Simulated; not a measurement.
Input

```
crystal:
  periodic: [false, false, false]
  atoms:
    - {symbol: C, position_ang: [-0.216334, -0.626216, 1.791746]}
    - {symbol: N, position_ang: [-0.201103, 0.007475, 0.520689]}
    - {symbol: Mo, position_ang: [0.361960, 0.083061, -1.107097]}
    - {symbol: O, position_ang: [1.407906, -1.210289, -1.350863]}
    - {symbol: O, position_ang: [1.270528, 1.717980, -1.352318]}
    - {symbol: O, position_ang: [-1.123462, -0.046224, -2.262692]}
    - {symbol: H, position_ang: [0.128351, 0.071002, 2.562451]}
    - {symbol: H, position_ang: [0.425840, -1.514212, 1.806516]}
    - {symbol: H, position_ang: [-1.237604, -0.925121, 2.049740]}
    - {symbol: H, position_ang: [1.278062, 2.411409, -0.690039]}
    - {symbol: H, position_ang: [-2.028844, -0.025865, -1.947434]}
basis:
  gaussian: {orbitals: def2-TZVPP}
hamiltonian: {xc: pbe0, dispersion: d4}
output: {orbitals: {seedname: orbitals}}
```

Command:

```sh
dft run in.yaml --threads 4 --pin off --events-out ev --progress --plain --max-ram 11315MiB
```

Geometry: PBE0-D4/def2-TZVP; core potentials replace the inner electrons of Mo.

The calculation used RKS PBE0-D4/def2-TZVPP.

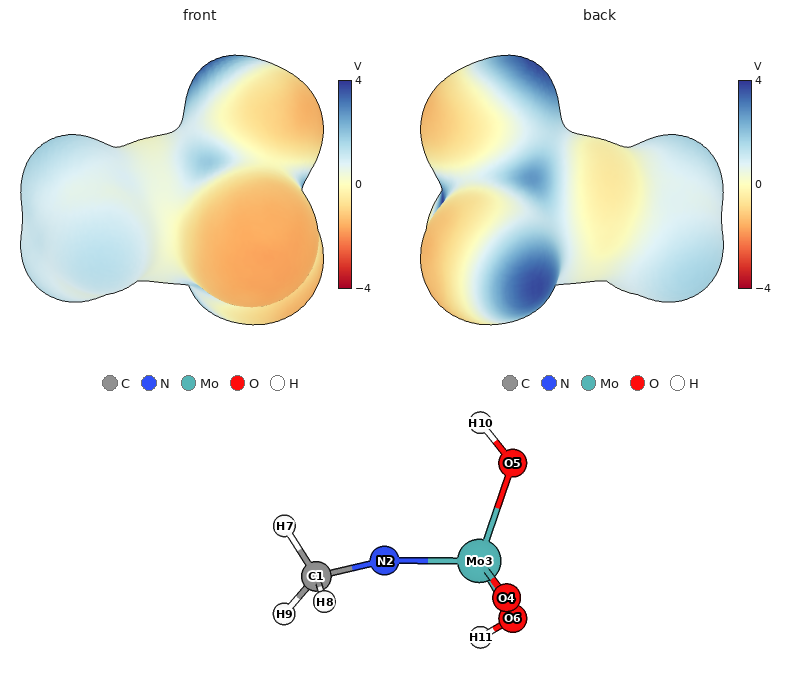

CH₅MoNO₃. The electrostatic potential painted on the density surface at 0.004 e/bohr³, seen from the front and from behind; the colour scale runs from red (negative) to blue (positive). The bare structure is drawn below in the same view.

> Which sites attract a positive test charge, and which a negative one?

A positive charge is drawn to the negative regions and a negative charge to the positive ones. The most negative region (about −1.7 V, or −39 kcal/mol for a unit charge) lies over O4, the most positive (about +3.7 V, or +85 kcal/mol for a unit charge) over Mo3, H10 and H11. O4 is a likely acceptor of a hydrogen bond.

The PBE0-D4/def2-TZVPP single point behind this (11 atoms in its input) needed 4.1 s of wall time on 4 threads of Arm Neoverse V2. The host was shared, and the program was a development build.
